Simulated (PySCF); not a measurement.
Consider C3H12Si4.

Input

```
{"job": {"kind": "nmr", "xc": "PBE0", "basis": "pcSseg-1"}, "charge": 0, "multiplicity": 1}
C     -2.004759    -0.593769     0.783445
C     -2.386386     0.053344    -0.504479
C     -1.557280     0.587783    -1.392820
Si     0.319631     0.681273    -1.273996
Si     1.224194     1.642104     0.694150
Si     2.293080    -0.398972     1.182778
Si     1.475513    -1.335938    -0.817184
H     -0.927880    -0.606980     0.931932
H     -2.375754    -1.618902     0.806846
H     -2.466375    -0.062575     1.616655
H     -3.456666     0.064006    -0.688890
H     -2.003587     1.019082    -2.281292
H      0.691356     1.356133    -2.535331
H      2.116879     2.793310     0.496421
H      0.276139     2.139947     1.701594
H      3.751960    -0.363482     1.347190
H      1.846973    -1.065945     2.415589
H      0.672209    -2.560707    -0.692765
H      2.500951    -1.720460    -1.797305
```

Command:

```sh
OMP_NUM_THREADS=1 python probes_run.py task.json out
```

Geometry: GFN2-xTB.

The calculation used PBE0/pcSseg-1, SCF density, gas phase, non-relativistic (PySCF 2.14.0).

Predict the electron density and electron localisation function between the atoms.

Answer. C–C (1.33 Å): the density is about 2.3 e/Å³ at the midpoint; the ELF peaks at about 0.90 between the atoms (a multiple bond).
C–Si (1.88 Å): ρ at the midpoint is about 0.91 e/Å³; the ELF peaks at about 0.95 between the atoms; a covalent bond.
C–H (1.08 Å): the density is about 2 e/Å³ at the midpoint; the ELF climbs to about 1 towards the hydrogen, as it does in any bond to H: an ordinary covalent bond to hydrogen.
C–C (1.49 Å): ρ is about 1.7 e/Å³ halfway; the ELF peaks at about 0.95 between the atoms; localised, covalent bonding.

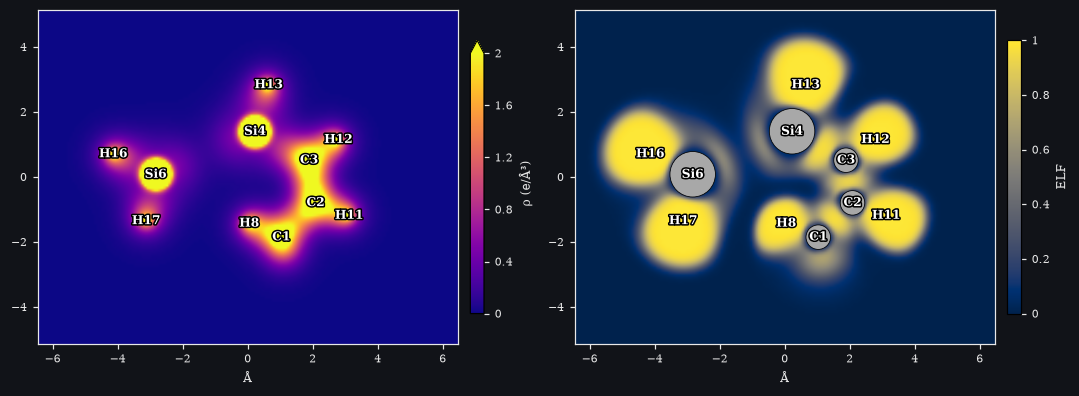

Computed electron density and electron localisation function on the plane of atoms C1, C2 and H11, in this order. Grey discs cover the atomic cores in the ELF map. 

The PBE0/pcSseg-1 NMR shielding run behind this (19 atoms in its input) took 60 s of wall time on one thread of Arm Neoverse V1, with a peak memory of 1 GiB. The host was shared with other jobs.
